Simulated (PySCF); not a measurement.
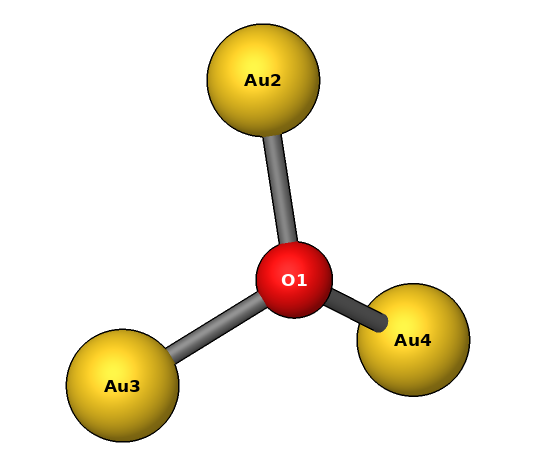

The questions are on Mulliken charges. State: charge +1, singlet. The geometry was computed by an optimisation with PBE0/def2-SVP with core potentials. Properties computed with RKS-based PBE0, O def2-SVP, Au def2-SVP with ECP60; scalar-relativistic core potentials; density fitting (PySCF 2.14.0).

List the Mulliken charges.

```
atom  value (e)
  O1      −0.66
 Au2       0.55
 Au3       0.55
 Au4       0.55
```

Mulliken values depend strongly on the basis set and can even reverse the polarity of a bond. The search tried a few shapes and spins; others may lie lower.

Timing: the PySCF run behind this (4 atoms in its input) took 34 s (wall time) on 4 threads (processor not recorded).
